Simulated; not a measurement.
# The band structure of WS₂

A single layer of WS₂ with a hexagonal cell, 3.2 Å from its lowest to its highest nuclei, a = 3.160 Å in the plane. The bands below were taken from a PBE calculation by the program (a plane-wave cutoff of 420 eV and 9 × 9 × 1 k-points). Dots are the computed points. Zero is the top of the valence band.

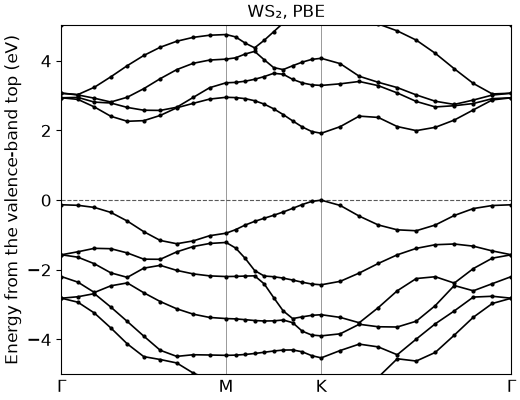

Both band edges lie at K on this path. The gap is 1.92 eV and direct on this path, to within 0.01 eV. Gaps from PBE tend to fall short of measured ones, often by a third or more. Spin–orbit coupling is left out.

Measured cost: 4 s on 4 threads of Arm Neoverse V1, shared host (SCF and bands, PBE, WS2, 3 atoms, k-mesh 9×9×1, cutoff 420 eV).
